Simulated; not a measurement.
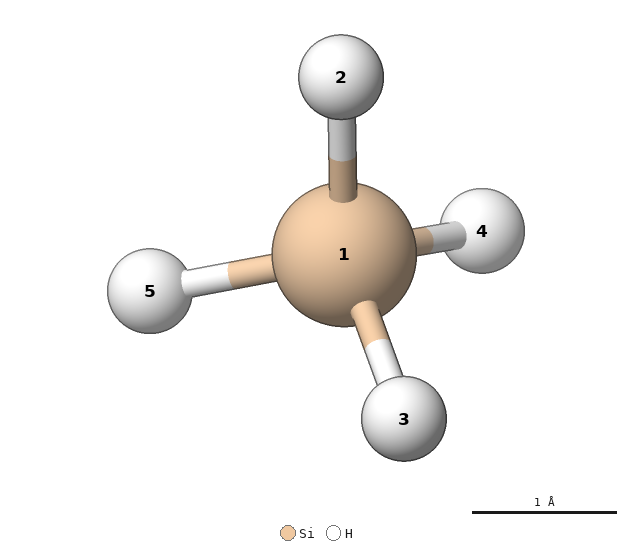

Computed geometry: PBE0-D4/def2-TZVP optimisation.

What are the angles H2–Si1–H3?

```tsv
angle	degrees
H2–Si1–H3	109.5
```

Run time: the PBE0-D4/def2-TZVP relaxation behind this (5 atoms in its input) took 0.8 s of wall time on 4 threads of AMD EPYC 7R13. The host was shared, and the program was a development build.
